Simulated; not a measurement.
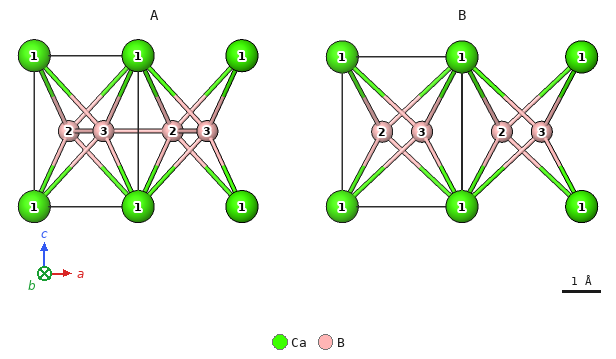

Two geometries of crystalline CaB2 (built on the AlB2 type), drawn at one scale. One is the start of a relaxation, the other its converged end. A ball-and-stick model of the cell of the calculation, repeated 2 × 1 × 1 with one cell outlined, seen along the b axis.

Computed with an electronic-structure code, DFT PBEsol, scalar-relativistic, plane waves, PAW. (plane-wave cutoff 420 eV; k-point mesh 10 × 10 × 8; occupations gaussian; smearing width 0.05 eV; no spin polarisation; cell and atoms relaxed; force threshold 0.01 eV/Å; at most 60 steps)

Question: Which one is relaxed?

Answer: Structure A is the relaxed one. The energy falls by 445 meV per atom in 6 accepted moves (8 points after the start). All forces vanish by symmetry, so only the cell relaxes. Pressure: −21.00 GPa at the start and 0.00 GPa at the end. The SCF was repeated twice at an unchanged geometry on a basis and grid sized afresh for the cell, which shifted the energy by 0.6 meV per atom at most. The atoms keep their places relative to the cell (all moves are under 0.005 Å). Cell: a = b 3.688 → 3.199 Å (−13.3 %), c 3.993 → 4.026 Å (+0.8 %). Volume −24.2 %. Among the contacts that change: Ca1–Ca1 3.688 → 3.199 Å, B2–B3 2.129 → 1.847 Å, Ca1–B2 2.919 → 2.732 Å. Among the angles between lasting bonds that change: Ca1–B3–Ca1 86.3° → 94.9°, Ca1–B3–Ca1 78.4° → 71.7°, Ca1–B3–Ca1 137.2° → 140.5°. The space group stays P6/mmm (No. 191). The run took about 24 core-seconds on a shared host.
